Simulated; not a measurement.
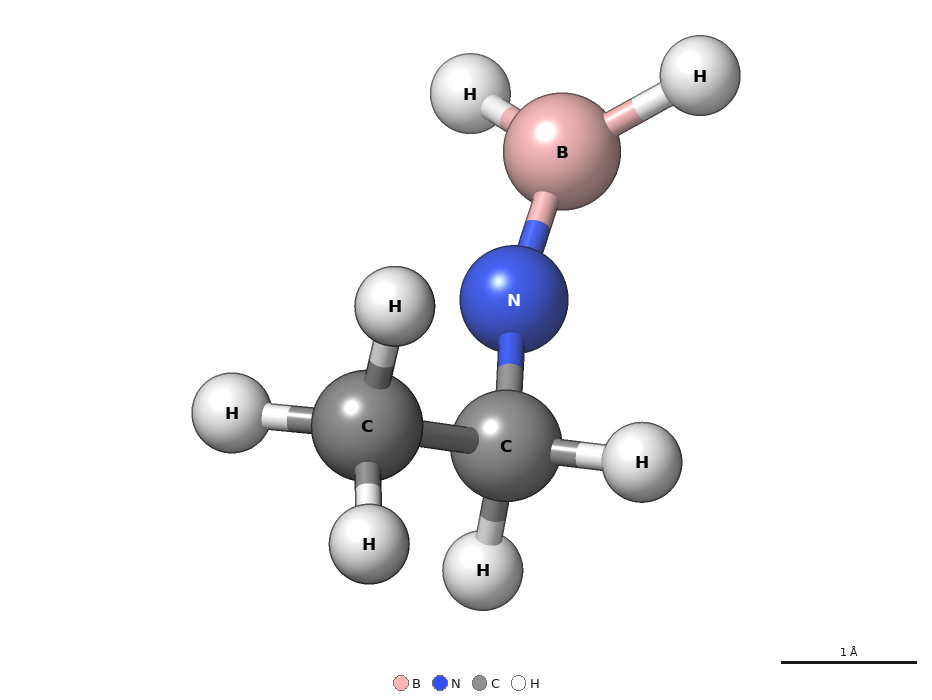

The picture shows the input geometry.

Input file:

```yaml
crystal:
  periodic: [false, false, false]
  atoms:
    - {symbol: B, position_ang: [-0.550993, 2.050387, 0.161563]}
    - {symbol: N, position_ang: [-0.413007, 0.768958, -0.178647]}
    - {symbol: C, position_ang: [0.060664, -0.456150, -0.642991]}
    - {symbol: C, position_ang: [0.405703, -1.447682, 0.457286]}
    - {symbol: H, position_ang: [-1.575550, 2.458340, 0.643793]}
    - {symbol: H, position_ang: [0.377103, 2.804627, -0.022818]}
    - {symbol: H, position_ang: [-0.667098, -0.893215, -1.341365]}
    - {symbol: H, position_ang: [0.954282, -0.250203, -1.257493]}
    - {symbol: H, position_ang: [0.781058, -2.378254, 0.025948]}
    - {symbol: H, position_ang: [-0.476783, -1.677855, 1.056675]}
    - {symbol: H, position_ang: [1.169921, -1.035950, 1.118550]}
basis:
  gaussian: {orbitals: def2-SVP}
magnetization: {spin_polarized: true, initial_magnetization: 1}
hamiltonian: {xc: {name: r2SCAN}}
md: {timestep: 0.5 fs, n_steps: 30, ensemble: nve, temperature: 1500, initial_velocities: maxwell_boltzmann, seed: 959}
```

Command:

```sh
dft run in.yaml --threads 4 --pin off --events-out ev --progress --plain --max-ram 10444MiB
```

Output (its end):

```
mean field -4346.84462389 eV, -159.7435935308 hartree, gradient 3.0e-5 eV, S^2 0.762627; 1 other end points of the search recorded, 0 dependent functions left out
the calculation of the forces begins
reference -4346.84463598 eV, -159.7435939750 hartree; 16, 15 occupied and 75, 76 virtual orbitals, 1048 factors
md step    30: t =    15.00 fs  T =  1024.8 K  F+E_penalty+E_count = -4346.84462389 eV  E_kin = 1.192202 eV  conserved = -4345.65242143 eV  (35 SCF iters)
Total energy: -4346.84463598 eV, -159.7435939750 hartree
Atom 0 at    -0.528178     2.046185     0.204292 Å, force     0.722310    -1.256672    -0.103907 eV/Å
Atom 1 at    -0.397320     0.771217    -0.218864 Å, force    -0.812284    -0.144679    -0.449308 eV/Å
Atom 2 at    -0.018148    -0.500560    -0.699677 Å, force     2.470520     0.926817     0.140021 eV/Å
Atom 3 at     0.421309    -1.423521     0.495674 Å, force    -1.995116    -0.379055    -0.430510 eV/Å
Atom 4 at    -1.513500     2.578424     0.546348 Å, force    -1.120261     0.276323     0.123965 eV/Å
Atom 5 at     0.478369     2.657591     0.394201 Å, force     0.700812     0.450730    -0.098495 eV/Å
Atom 6 at    -0.726767    -0.938247    -1.434302 Å, force     0.025885     0.138251     0.195307 eV/Å
Atom 7 at     0.990801    -0.252862    -1.308405 Å, force    -1.795892    -0.727111     0.746673 eV/Å
Atom 8 at     1.199863    -2.134811     0.174460 Å, force    -0.464200    -0.378768    -0.001912 eV/Å
Atom 9 at    -0.511050    -1.923356     1.054850 Å, force     2.117108     0.980953    -1.112198 eV/Å
Atom 10 at     0.935709    -0.704300     1.114782 Å, force     0.151118     0.113212     0.990364 eV/Å
Dipole moment:     0.116994    -0.405917    -0.149361 e Å
```

The run converged.

Time and hardware: the calculation behind this (11 atoms in its input) took 38 s (wall time) on 4 threads of Intel Xeon Platinum 8488C. The host was shared, so the time is rough. The program was a development build.
